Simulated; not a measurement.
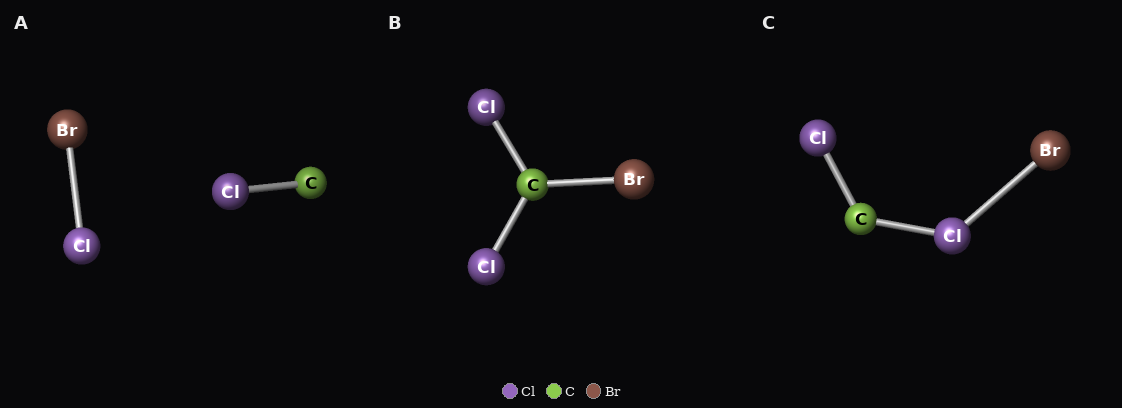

3 stationary structures of one formula. The species has charge +1 and is a spin singlet. Geometries: PBE0-D4/def2-TZVP. Electronic energies: RHF-CCSD(T) (frozen core)/def2-TZVPP, without zero-point energy. No frequency run is at hand to confirm each as a minimum.

Question: Rank them by energy, lowest first.

Answer: B is lowest (C2v); C lies 322.5 kJ/mol above it (Cs), A lies 380.3 kJ/mol above it (Cs).

Timing: 3 timed runs behind this (CCSD(T)/def2-TZVPP; inputs of 4 atoms) needed 19 to 60 s of wall time each, on 2 threads of Arm Neoverse V2. The hosts were shared, so the times are rough. The program was a development build.
